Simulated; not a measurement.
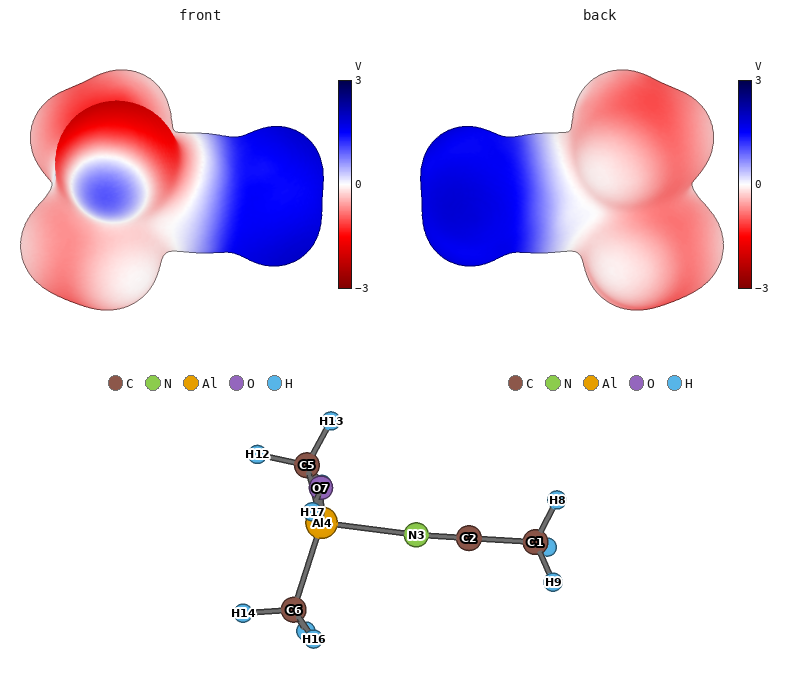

Figure. C4H10AlNO. The molecular electrostatic potential painted on the density surface at 0.001 e/bohr³, seen from the front and from behind; the colour scale runs from red (negative) to blue (positive). The bare structure is drawn below in the same view.

Geometry: PBE0-D4/def2-TZVP.

The calculation used RKS PBE0-D4/def2-TZVPP.

Input

```
crystal:
  periodic: [false, false, false]
  atoms:
    - {symbol: C, position_ang: [2.844757, -0.288064, 1.879833]}
    - {symbol: C, position_ang: [1.641414, -0.076086, 1.113163]}
    - {symbol: N, position_ang: [0.690207, 0.096320, 0.503125]}
    - {symbol: Al, position_ang: [-0.955598, 0.469205, -0.690573]}
    - {symbol: C, position_ang: [-0.338478, -0.405703, -2.337482]}
    - {symbol: C, position_ang: [-2.370318, -0.354533, 0.407958]}
    - {symbol: O, position_ang: [-0.884436, 2.198083, -0.737606]}
    - {symbol: H, position_ang: [3.613086, 0.415300, 1.555150]}
    - {symbol: H, position_ang: [2.639237, -0.132636, 2.939950]}
    - {symbol: H, position_ang: [3.202873, -1.307360, 1.727993]}
    - {symbol: H, position_ang: [-0.086832, -1.460752, -2.183517]}
    - {symbol: H, position_ang: [-1.111625, -0.375151, -3.112745]}
    - {symbol: H, position_ang: [0.545530, 0.088418, -2.753756]}
    - {symbol: H, position_ang: [-3.350158, -0.265379, -0.074081]}
    - {symbol: H, position_ang: [-2.195884, -1.424876, 0.564784]}
    - {symbol: H, position_ang: [-2.461856, 0.106674, 1.397608]}
    - {symbol: H, position_ang: [-1.440819, 2.716141, -0.159705]}
basis:
  gaussian: {orbitals: def2-TZVPP}
hamiltonian: {xc: pbe0, dispersion: d4}
output: {orbitals: {seedname: orbitals}}
```

Launched as:

```sh
dft run in.yaml --threads 4 --pin off --events-out ev --progress --plain --max-ram 11315MiB
```

### Which sites attract a positive test charge, and which a negative one?

A positive charge is drawn to the negative regions and a negative charge to the positive ones. The most negative region (about −2.1 V) lies over O7, the most positive (about +1.8 V) over H8, H9 and H10. O7 is a likely acceptor of a hydrogen bond.

Timing: the PBE0-D4/def2-TZVPP single point behind this (17 atoms in its input) took 7 s of wall time on 4 threads of Arm Neoverse V1. The host was shared with other jobs. The program was a development build.
